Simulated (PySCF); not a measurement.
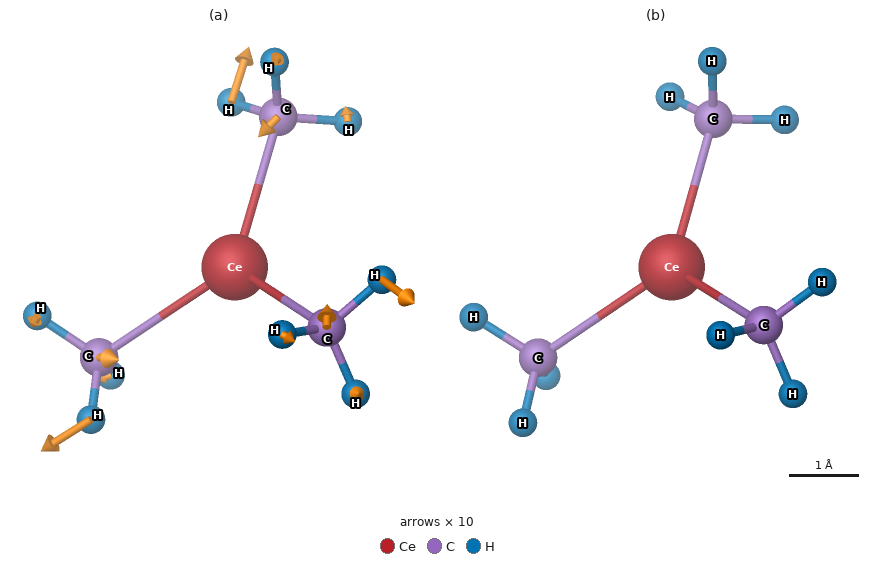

The structure of C$_{3}$H$_{9}$Ce before (left) and after (right) a relaxation, at one scale. The orange arrows give the displacements, magnified 10 times.

Style: ball-and-stick. Shown from a free direction.

Theory: RKS r2SCAN, Ce lcecp-1-SVP with ECP47, C def2-SVP, H def2-SVP; non-relativistic Hamiltonian with scalar-relativistic core potentials; density fitting in PySCF 2.14.0. Set-up: symmetry kept (C3h).

### Summarise the run.

The largest moves after the best rigid fit, 0.094 Å, are those of H atoms. By element the largest moves are H 0.094 Å, C 0.043 Å. Ce stays in place. Some distances before and after: C–Ce 2.534 → 2.503 Å, C–H 1.090 → 1.112 Å. Bond angles that change, for instance: Ce–C–H 109.5° → 116.8°, H–C–H 109.5° → 104.4°, H–C–H 109.5° → 105.8°. Over 11 geometry steps the energy falls by 14.2 kJ/mol. Largest force component: 1.4 eV/Å at the start, 0.0027 eV/Å at the end.

Time and hardware: the PySCF run behind this (13 atoms in its input) needed 57 s of wall time on 2 threads of AMD EPYC 9R45 (Zen 5). The host was shared with other jobs.
